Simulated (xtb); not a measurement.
# CH8OSeSi2 (SMILES CO[SiH2][Se][SiH3]) at GFN2-xTB

Aim: the energy change on altering one bond length of CH8OSeSi2 at GFN2-xTB, from 2 runs. 

The results are computed with xtb 6.7.1.

15 further runs of the same task are left out: 15 set aside as unsound or not needed.

## 1. The structure to begin with

CH8OSeSi2: 13 atoms, total charge 0, spin state singlet. SMILES: `CO[SiH2][Se][SiH3]`. The shape comes from GFN2-xTB, which is rough for such elements, and wasn't checked as a minimum. This is one conformer, not always the lowest.

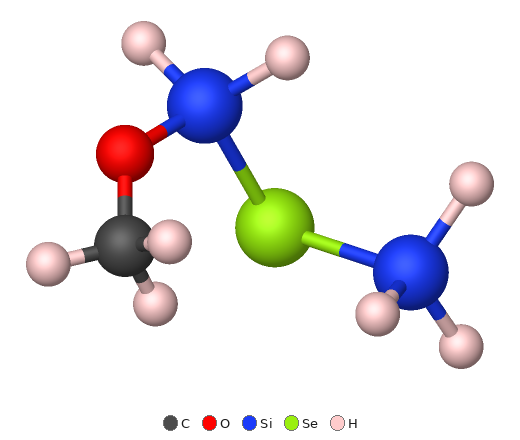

The structure, seen from a chosen angle (carbon dark grey, oxygen red, silicon blue, selenium green, hydrogen pink).

## 2. Energy and gradient at GFN2-xTB

Contents of geom.xyz:

```xyz
13
CH8OSeSi2
C     -1.397100     0.501590     1.448630
O     -0.184650     1.195160     1.486780
Si     1.083030     1.143100     0.494070
Se     0.387060     0.813650    -1.675020
Si     0.416390    -1.460250    -1.842120
H     -2.132490     1.075720     2.013270
H     -1.286540    -0.487760     1.899630
H     -1.744250     0.389160     0.416920
H      1.983490     0.034310     0.800990
H      1.627180     2.478800     0.591950
H      0.043190    -1.728640    -3.221690
H     -0.552960    -2.019400    -0.899310
H      1.757650    -1.935430    -1.514100
```

Run with:

```
$ xtb geom.xyz --json --grad > xtb.out 2> xtb.err
```

The log of the run:

```text
* xtb version 6.7.1
[...]
          :  # basis functions                  46          :
[...]
          :  # electrons                        32          :
[...]
          :  Hamiltonian                  GFN2-xTB          :
[...]
          :  net charge                          0          :
          :  unpaired electrons                  0          :
[...]
   *** convergence criteria satisfied after 15 iterations ***
[...]
         ::                     SUMMARY                     ::
         :::::::::::::::::::::::::::::::::::::::::::::::::::::
         :: total energy             -17.022409188311 Eh    ::
         :: gradient norm              0.001005684088 Eh/a0 ::
         :: HOMO-LUMO gap              4.337781623581 eV    ::
         ::.................................................::
         :: SCC energy               -17.153783779023 Eh    ::
         :: -> isotropic ES            0.054082590349 Eh    ::
         :: -> anisotropic ES          0.002433842806 Eh    ::
         :: -> anisotropic XC          0.002584581656 Eh    ::
         :: -> dispersion             -0.010068323062 Eh    ::
         :: repulsion energy           0.131374590712 Eh    ::
         :: add. restraining           0.000000000000 Eh    ::
         :: total charge               0.000000000000 e     ::
         :::::::::::::::::::::::::::::::::::::::::::::::::::::
[...]
        16        2.0000           -0.3724720             -10.1355 (HOMO)
        17                         -0.2130615              -5.7977 (LUMO)
[...]
     #   Z          covCN         q      C6AA      α(0)
     1   6 C        3.678     0.046    20.010     6.408
     2   8 O        1.621    -0.342    19.770     6.001
     3  14 Si       3.538     0.559    97.884    19.075
     4  34 Se       1.744    -0.562   255.328    27.846
     5  14 Si       3.633     0.495    97.807    18.971
     6   1 H        0.924     0.059     2.207     2.323
     7   1 H        0.924     0.040     2.450     2.448
     8   1 H        0.924     0.045     2.382     2.413
     9   1 H        0.919    -0.068     4.570     3.343
    10   1 H        0.923    -0.050     4.101     3.167
    11   1 H        0.921    -0.066     4.494     3.315
    12   1 H        0.918    -0.081     4.942     3.477
    13   1 H        0.919    -0.076     4.790     3.423
[...]
     #   Z sym  total        # sym  WBO       # sym  WBO       # sym  WBO
 ---------------------------------------------------------------------------
     1   6 C    3.937 --     2 O    0.986     7 H    0.981     6 H    0.979
                             8 H    0.976
     2   8 O    2.320 --     3 Si   1.215     1 C    0.986
     3  14 Si   3.876 --     2 O    1.215     4 Se   0.871    10 H    0.871
                             9 H    0.864
     4  34 Se   2.106 --     5 Si   0.960     3 Si   0.871
     5  14 Si   3.653 --     4 Se   0.960    11 H    0.885    12 H    0.883
                            13 H    0.883
     6   1 H    0.996 --     1 C    0.979
     7   1 H    0.998 --     1 C    0.981
     8   1 H    0.998 --     1 C    0.976
     9   1 H    0.995 --     3 Si   0.864
    10   1 H    0.997 --     3 Si   0.871
[...]
molecular dipole:
                 x           y           z       tot (Debye)
 q only:        0.051      -1.073       0.744
   full:        0.006      -1.101       0.925       3.655
molecular quadrupole (traceless):
[...]
          | TOTAL ENERGY              -17.022409188311 Eh   |
          | GRADIENT NORM               0.001005684088 Eh/α |
          | HOMO-LUMO GAP               4.337781623581 eV   |
           -------------------------------------------------
[...]
```

Standard error:

```text
normal termination of xtb
```

Wall time 0.033 s (1 thread of Intel Xeon 6975P-C (Granite Rapids), shared host).

## 3. The distorted shape

Contents of mol.coord:

```
$coord
     -3.020320919097      1.082559846110      2.644535651133  c
     -0.729122479295      2.393217194367      2.716628702787  o
      1.666445534371      2.294838052319      0.840678681610  si
      0.351252843415      1.672267780561     -3.258307358054  se
      0.406678510650     -2.624780454226     -3.574080593479  si
     -4.410006613886      2.167508306041      3.711550610141  h
     -2.811392798759     -0.787040695289      3.496802133339  h
     -3.676339343261      0.870097937918      0.694886311095  h
      3.368068320551      0.199528622595      1.420673423780  h
      2.694740005086      4.818945236981      1.025645074688  h
     -0.298567279060     -3.131964048814     -6.181090063229  h
     -1.425127508256     -3.681420816810     -1.792427905921  h
      3.321477122948     -3.657432633384     -2.861234325296  h
$end
```

Run with:

```
$ xtb mol.coord --grad -u 0 --gfn2 -P 1 | tee out.txt
```

The log of the run:

```text
* xtb version 6.7.1
[...]
          :  # basis functions                  46          :
[...]
          :  # electrons                        32          :
[...]
          :  Hamiltonian                  GFN2-xTB          :
[...]
          :  net charge                          0          :
          :  unpaired electrons                  0          :
[...]
   *** convergence criteria satisfied after 15 iterations ***
[...]
         ::                     SUMMARY                     ::
         :::::::::::::::::::::::::::::::::::::::::::::::::::::
         :: total energy             -17.012295120764 Eh    ::
         :: gradient norm              0.051445331562 Eh/a0 ::
         :: HOMO-LUMO gap              4.187454995443 eV    ::
         ::.................................................::
         :: SCC energy               -17.135626457799 Eh    ::
         :: -> isotropic ES            0.054211052872 Eh    ::
         :: -> anisotropic ES          0.002065964007 Eh    ::
         :: -> anisotropic XC          0.003092734748 Eh    ::
         :: -> dispersion             -0.010158975052 Eh    ::
         :: repulsion energy           0.123331337035 Eh    ::
         :: add. restraining           0.000000000000 Eh    ::
         :: total charge              -0.000000000000 e     ::
         :::::::::::::::::::::::::::::::::::::::::::::::::::::
[...]
        16        2.0000           -0.3730692             -10.1517 (HOMO)
        17                         -0.2191830              -5.9643 (LUMO)
[...]
     #   Z          covCN         q      C6AA      α(0)
     1   6 c        3.678     0.047    20.004     6.407
     2   8 o        1.621    -0.343    19.789     6.004
     3  14 si       3.538     0.558    97.898    19.076
     4  34 se       1.744    -0.557   255.155    27.836
     5  14 si       3.448     0.505   103.013    19.784
     6   1 h        0.924     0.060     2.205     2.322
     7   1 h        0.924     0.040     2.449     2.447
     8   1 h        0.924     0.044     2.393     2.419
     9   1 h        0.919    -0.066     4.504     3.319
    10   1 h        0.923    -0.051     4.112     3.171
    11   1 h        0.921    -0.058     4.286     3.238
    12   1 h        0.918    -0.072     4.685     3.385
    13   1 h        0.734    -0.107     6.076     3.898
[...]
     #   Z sym  total        # sym  WBO       # sym  WBO       # sym  WBO
 ---------------------------------------------------------------------------
     1   6 c    3.938 --     2 o    0.986     7 h    0.981     6 h    0.979
                             8 h    0.976
     2   8 o    2.319 --     3 si   1.213     1 c    0.986
     3  14 si   3.875 --     2 o    1.213     4 se   0.872    10 h    0.871
                             9 h    0.864
     4  34 se   2.136 --     5 si   0.971     3 si   0.872
     5  14 si   3.621 --     4 se   0.971    11 h    0.876    12 h    0.873
                            13 h    0.857
     6   1 h    0.996 --     1 c    0.979
     7   1 h    0.998 --     1 c    0.981
     8   1 h    0.998 --     1 c    0.976
     9   1 h    0.996 --     3 si   0.864
    10   1 h    0.997 --     3 si   0.871
[...]
molecular dipole:
                 x           y           z       tot (Debye)
 q only:       -0.082      -1.029       0.712
   full:       -0.172      -1.005       0.891       3.441
molecular quadrupole (traceless):
[...]
          | TOTAL ENERGY              -17.012295120764 Eh   |
          | GRADIENT NORM               0.051445331562 Eh/α |
          | HOMO-LUMO GAP               4.187454995443 eV   |
           -------------------------------------------------
[...]
```

Standard error:

```text
normal termination of xtb
```

Wall time 0.029 s (1 thread of Intel Xeon 6975P-C (Granite Rapids), shared host).

## 4. Summary of results

At GFN2-xTB:

| quantity | value |
| --- | --- |
| first shape: total energy | -17.02241 Eh |
| first shape: dipole moment | 3.65 D |
| first shape: HOMO energy | -10.14 eV |
| first shape: LUMO energy | -5.80 eV |
| first shape: HOMO–LUMO gap | 4.34 eV |
| first shape: dispersion energy | -26.43 kJ/mol |
| first shape: largest force on an atom | 0.029 eV/Å |
| first shape: mean polarisability (D4 model) | 102.2 bohr³ |
| distorted shape: total energy | -17.01230 Eh |
| distorted shape: dipole moment | 3.44 D |
| distorted shape: HOMO energy | -10.15 eV |
| distorted shape: LUMO energy | -5.96 eV |
| distorted shape: HOMO–LUMO gap | 4.19 eV |
| distorted shape: dispersion energy | -26.67 kJ/mol |
| distorted shape: largest force on an atom | 1.966 eV/Å |
| distorted shape: mean polarisability (D4 model) | 103.3 bohr³ |
| energy change with the Si5–H13 bond stretched from 1.460 to 1.679 Å | 0.275 eV |

In words: With the Si5–H13 bond stretched from 1.460 to 1.679 Å the energy rises by 0.28 eV (26.6 kJ/mol). Mulliken charges (first shape) run from -0.56 on Se4 to +0.56 on Si3. Mulliken charges (distorted shape) run from -0.56 on Se4 to +0.56 on Si3.
